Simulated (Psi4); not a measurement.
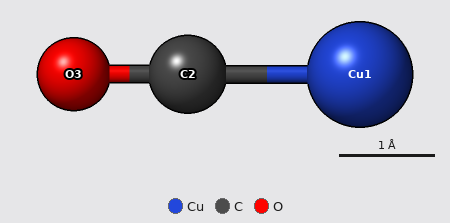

*The input geometry (ball-and-stick view, seen on its broad side; atoms are numbered from 1 in the order of the input). Sticks mark near contacts.*

# Excited-state calculation of CCuO (part 1 of 2)

CCuO (Cu(CO)), multiplicity 2, computed with TDHF/def2-SVPD, UHF (Psi4 1.11).

The geometry comes from this level: GFN2-xTB.

**The input (input.dat)**
```python
memory 1.6 GB

molecule {
  0 2
  Cu    -0.015250     0.020630    -1.608240
  C      0.002160    -0.002740     0.204610
  O      0.013100    -0.017890     1.403630
  units angstrom
}

set globals {
  basis def2-SVPD
  reference uhf
  scf_type pk
  save_jk true
}

from psi4.driver.procrouting.response.scf_response import tdscf_excitations
E, wfn = energy('scf', return_wfn=True)
states = tdscf_excitations(wfn, states=10, tda=False)
```

Hardware: 1 thread of Intel Xeon (Granite Rapids), 192 GiB of memory available, shared host.

Run as:
```bash
psi4 input.dat output.dat -n 1
```

**Output**
```
Psi4 1.11 release

   => Loading Basis Set <=

    Name: DEF2-SVPD
    Role: ORBITAL
    Keyword: BASIS

         ---------------------------------------------------------
                                   SCF
                              UHF Reference
                        1 Threads,   1525 MiB Core
         ---------------------------------------------------------

  ==> Geometry <==

    Molecular point group: cs
    Full point group: Cs

    Geometry (in Angstrom), charge = 0, multiplicity = 2:

       Center              X                  Y                   Z               Mass
    ------------   -----------------  -----------------  -----------------  -----------------
         CU           0.011070050180    -0.769104417083     0.000000000000    62.929597720000
         C           -0.015293953561     1.043788113324     0.000000000000    12.000000000000
         O           -0.032079343593     2.242836242959     0.000000000000    15.994914619570

  Running in cs symmetry.

  Rotational constants: A = 11887048.27343  B =      0.12890  C =      0.12890 [cm^-1]
  Rotational constants: A = 356364742025.50574  B =   3864.20983  C =   3864.20978 [MHz]
  Nuclear repulsion =  112.723078028422734

  Charge       = 0
  Multiplicity = 2
  Electrons    = 43
  Nalpha       = 22
  Nbeta        = 21

  ==> Algorithm <==

  SCF Algorithm Type is PK.
  DIIS enabled.
  MOM disabled.
  Fractional occupation disabled.
  Guess Type is SAD.
  Energy threshold   = 1.00e-06
  Density threshold  = 1.00e-06
  Integral threshold = 1.00e-12

  ==> Primary Basis <==

  Basis Set: DEF2-SVPD
    Blend: DEF2-SVPD
    Number of shells: 29
    Number of basis functions: 77
    Number of Cartesian functions: 86
    Spherical Harmonics?: true
    Max angular momentum: 3

  ==> Integral Setup <==

  Using in-core PK algorithm.
   Calculation information:
      Number of atoms:                   3
      Number of AO shells:              29
      Number of primitives:             59
      Number of atomic orbitals:        86
      Number of basis functions:        77

      Integral cutoff                 1.00e-12
      Number of threads:                 1

  Performing in-core PK
  Using 9021012 doubles for integral storage.
  We computed 87429 shell quartets total.
  Whereas there are 94830 unique shell quartets.

  ==> DiskJK: Disk-Based J/K Matrices <==

    J tasked:                  Yes
    K tasked:                  Yes
    wK tasked:                  No
    Memory [MiB]:             1144
    Schwarz Cutoff:          1E-12

  Minimum eigenvalue in the overlap matrix is 4.0657178022E-04.
  Reciprocal condition number of the overlap matrix is 7.3539666239E-05.
    Using symmetric orthogonalization.

  ==> Pre-Iterations <==

  SCF Guess: Superposition of Atomic Densities via on-the-fly atomic UHF (no occupation information).

   -------------------------
    Irrep   Nso     Nmo
   -------------------------
     A'        53      53
     A"        24      24
   -------------------------
    Total      77      77
   -------------------------

  ==> Iterations <==

                        Total Energy        Delta E     RMS |[F,P]|

   @UHF iter SAD: -1747.14109646620182   -1.74714e+03   0.00000e+00
   @UHF iter   1: -1749.27334008018988   -2.13224e+00   3.62245e-02 DIIS/ADIIS
   @UHF iter   2: -1714.93762642527690    3.43357e+01   8.63965e-02 DIIS/ADIIS
   @UHF iter   3: -1751.08888804626963   -3.61513e+01   1.44248e-02 DIIS/ADIIS
   @UHF iter   4: -1751.27516216792151   -1.86274e-01   3.19087e-03 DIIS/ADIIS
   @UHF iter   5: -1751.28832692521109   -1.31648e-02   1.22804e-03 DIIS/ADIIS
   @UHF iter   6: -1751.29144436174624   -3.11744e-03   7.24113e-04 DIIS/ADIIS
   @UHF iter   7: -1751.29250639027873   -1.06203e-03   1.71106e-04 DIIS/ADIIS
   @UHF iter   8: -1751.29262611192280   -1.19722e-04   5.24651e-05 DIIS
   @UHF iter   9: -1751.29263996465488   -1.38527e-05   1.50193e-05 DIIS
   @UHF iter  10: -1751.29264160267144   -1.63802e-06   7.16609e-06 DIIS
   @UHF iter  11: -1751.29264209483972   -4.92168e-07   4.84465e-06 DIIS
   @UHF iter  12: -1751.29264259006936   -4.95230e-07   3.60931e-06 DIIS
   @UHF iter  13: -1751.29264290644369   -3.16374e-07   2.22662e-06 DIIS
   @UHF iter  14: -1751.29264304989647   -1.43453e-07   1.35098e-06 DIIS
   @UHF iter  15: -1751.29264309989208   -4.99956e-08   4.64434e-07 DIIS
  Energy and wave function converged.

  ==> Post-Iterations <==

   @Spin Contamination Metric:   2.979044325E-03
   @S^2 Expected:                7.500000000E-01
   @S^2 Observed:                7.529790443E-01
   @S   Expected:                5.000000000E-01
   @S   Observed:                5.000000000E-01

    Orbital Energies [Eh]
    ---------------------

    Alpha Occupied:

       1Ap  -328.847078     2Ap   -40.887009     3Ap   -35.697179
       1App  -35.696003     4Ap   -35.696003     5Ap   -20.724598
       6Ap   -11.461529     7Ap    -5.073718     8Ap    -3.388977
       2App   -3.381965     9Ap    -3.381965    10Ap    -1.510256
      11Ap    -0.853564    12Ap    -0.719739    13Ap    -0.666483
       3App   -0.666483    14Ap    -0.546727     4App   -0.546727
       5App   -0.529795    15Ap    -0.529795    16Ap    -0.504070
      17Ap    -0.207221

    Alpha Virtual:

      18Ap     0.012448     6App    0.012448    19Ap     0.072950
      20Ap     0.101730     7App    0.101730    21Ap     0.141234
      22Ap     0.148291     8App    0.162604    23Ap     0.162604
      24Ap     0.224645     9App    0.305726    25Ap     0.305726
      26Ap     0.310381    10App    0.340290    27Ap     0.340290
      28Ap     0.488616    29Ap     0.547187    11App    0.547187
      30Ap     0.564218    12App    0.627363    31Ap     0.627363
      32Ap     0.649289    33Ap     0.690015    13App    0.690015
      34Ap     0.746686    14App    0.766460    35Ap     0.766460
      36Ap     0.897224    37Ap     1.091823    38Ap     1.353329
      15App    1.353329    39Ap     1.509014    16App    1.509014
      40Ap     1.571354    41Ap     1.659140    17App    1.659140
      42Ap     1.840127    43Ap     1.952878    18App    1.952878
      44Ap     2.020048    19App    2.134473    45Ap     2.134473
      46Ap     2.779294    20App    3.091457    47Ap     3.091457
      48Ap     3.455685    21App    3.455685    49Ap     4.028136
      22App    6.293157    50Ap     6.293157    51Ap     6.293175
      23App    6.293175    24App    6.295880    52Ap     6.295880
      53Ap     6.340463

    Beta Occupied:

       1Ap  -328.845604     2Ap   -40.885633     3Ap   -35.696402
       1App  -35.696402     4Ap   -35.695332     5Ap   -20.725978
       6Ap   -11.458068     7Ap    -5.068881     8Ap    -3.386873
       2App   -3.379674     9Ap    -3.379674    10Ap    -1.511926
      11Ap    -0.850558    12Ap    -0.709767     3App   -0.670315
      13Ap    -0.670315    14Ap    -0.545221     4App   -0.545221
      15Ap    -0.527735     5App   -0.527735    16Ap    -0.495610

    Beta Virtual:

       6App    0.028932    17Ap     0.028932    18Ap     0.047025
      19Ap     0.093492    20Ap     0.116004     7App    0.116004
      21Ap     0.144639     8App    0.166714    22Ap     0.166714
      23Ap     0.193134    24Ap     0.232410     9App    0.307287
      25Ap     0.307287    26Ap     0.327578    10App    0.365632
      27Ap     0.365632    28Ap     0.496465    11App    0.558652
      29Ap     0.558652    30Ap     0.599800    12App    0.627983
      31Ap     0.627983    32Ap     0.653031    13App    0.694056
      33Ap     0.694056    34Ap     0.758725    14App    0.769729
      35Ap     0.769730    36Ap     0.905109    37Ap     1.094087
      38Ap     1.366773    15App    1.366773    39Ap     1.519972
      16App    1.519972    40Ap     1.576268    41Ap     1.658190
      17App    1.658190    42Ap     1.850027    43Ap     1.957624
      18App    1.957624    44Ap     2.021158    19App    2.138038
      45Ap     2.138038    46Ap     2.783403    20App    3.087817
      47Ap     3.087817    48Ap     3.455094    21App    3.455094
      49Ap     4.027791    22App    6.293114    50Ap     6.293114
      51Ap     6.293489    23App    6.293489    24App    6.297594
      52Ap     6.297594    53Ap     6.342639

    Final Occupation by Irrep:
             Ap   App
    DOCC [    16,    5 ]
    SOCC [     1,    0 ]
    NA   [    17,    5 ]
    NB   [    16,    5 ]

  @UHF Final Energy: -1751.29264309989208

   => Energetics <=

    Nuclear Repulsion Energy =            112.7230780284227336
    One-Electron Energy =               -2665.2417248320916769
    Two-Electron Energy =                 801.2260037037771099
    Total Energy =                      -1751.2926430998918477

  UHF NO Occupations:
  HONO-2 :    5App 1.9996302
  HONO-1 :   16 Ap 1.9996114
  HONO-0 :   17 Ap 1.0000000
  LUNO+0 :   18 Ap 0.0003886
  LUNO+1 :    6App 0.0003698
  LUNO+2 :   19 Ap 0.0003698
  LUNO+3 :   20 Ap 0.0001327

Computation Completed

Properties will be evaluated at   0.000000,   0.000000,   0.000000 [a0]

Properties computed using the SCF density matrix

 Multipole Moments:

 ------------------------------------------------------------------------------------
     Multipole            Electronic (a.u.)      Nuclear  (a.u.)        Total (a.u.)
 ------------------------------------------------------------------------------------

 L = 1.  Multiply by 2.5417464519 to convert [e a0] to [Debye]
 Dipole X            :          0.0321775           -0.0517162           -0.0195386
 Dipole Y            :         -2.3384806            3.5931074            1.2546267
 Dipole Z            :          0.0000000            0.0000000            0.0000000
 Magnitude           :                                                    1.2547789

 ------------------------------------------------------------------------------------

	total time  =          1 seconds =       0.02 minutes

******************************************************************************************
**********                               WARNING                                **********
**********       The names of excited state variables changed between 1.5       **********
**********     and 1.6. For a quick solution, remove the symmetry specifier     **********
**********   from the variable name. For full details, see 'Notes on Psivars'   **********
**********                        in the documentation.                         **********
******************************************************************************************

         ---------------------------------------------------------
                         TDSCF excitation energies
         ---------------------------------------------------------

  ==> Options <==

     Residual threshold  : 1.0000e-04
     Initial guess       : denominators
     Reference           : UHF
     Solver type         : RPA (Hamiltonian)

  ==> Requested Excitations <==

      5 singlet states with Ap symmetry
      5 singlet states with App symmetry

  ==> Seeking the lowest 5 singlet states with Ap symmetry

                        Generalized Hamiltonian Solver

  ==> Options <==

    Max number of iterations        = 60
    Eigenvector tolerance           = 1.0000e-04
    Max number of expansion vectors = 1000
```

The Psi4 run behind this (3 atoms in its input) took 18 s (wall time) on one thread of Intel Xeon 6975P-C (Granite Rapids). The machine was shared with other jobs.
